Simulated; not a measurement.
# How the atoms sit in BaHfO₃

BaHfO₃ (space group Pm3̄m, No. 221), with a = 4.121 Å. This is the relaxed structure, by LDA.

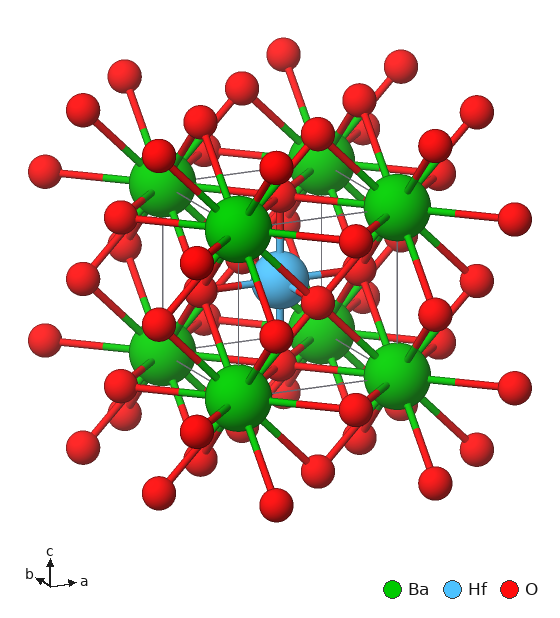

Thin lines mark the conventional cell. Atoms beyond the cell are drawn where they complete the neighbours of those inside.

Each Ba has twelve O neighbours, 2.91 Å away, at the corners of a regular cuboctahedron. Each Hf has six O neighbours, 2.06 Å away, at the corners of a regular octahedron. The BaO₁₂ cuboctahedra share faces and corners with one another. The HfO₆ octahedra share corners with one another. Each O is bound to four Ba and two Hf. The bonds link all atoms into one three-dimensional net.

With 1 formula unit in a cell of 70.0 Å³ the density is 8.63 g/cm³.

Cost of the run (cell relaxation, LDA, BaHfO3, 5 atoms, k-mesh 6×6×6, cutoff 420 eV): 2.2 s of wall time on 4 threads of Intel Xeon Platinum 8488C (Sapphire Rapids), shared host.
